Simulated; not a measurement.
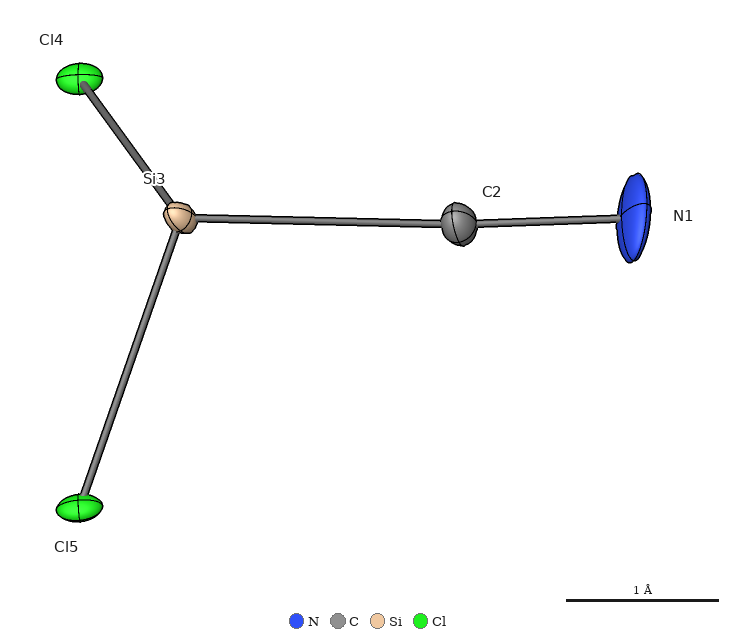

Displacement ellipsoids at the 50 % level, from the internal vibrations of the free molecule (harmonic, no overall translation or rotation; no half-axis is drawn under 0.075 Å). Charge 0, doublet. Vibrations computed with UKS PBE0-D4/def2-TZVP. Temperature: 600 K.

**Which atom moves most?**

N1, with U_eq = 0.0216 Å².

Give the displacement parameters, one line for each set of equivalent atoms.

```csv
atom,U_eq (Å²),rms amplitudes (Å)
N1,0.0216,"0.057, 0.125, 0.214"
C2,0.0083,"0.076, 0.090, 0.106"
Si3,0.0053,"0.060, 0.066, 0.089"
"Cl4, Cl5",0.0052,"0.024, 0.072, 0.099"
```

Cost: the PBE0-D4/def2-TZVP vibrational analysis behind this (5 atoms in its input) took 63 s of wall time on 4 threads (processor not recorded). The program was a development build.
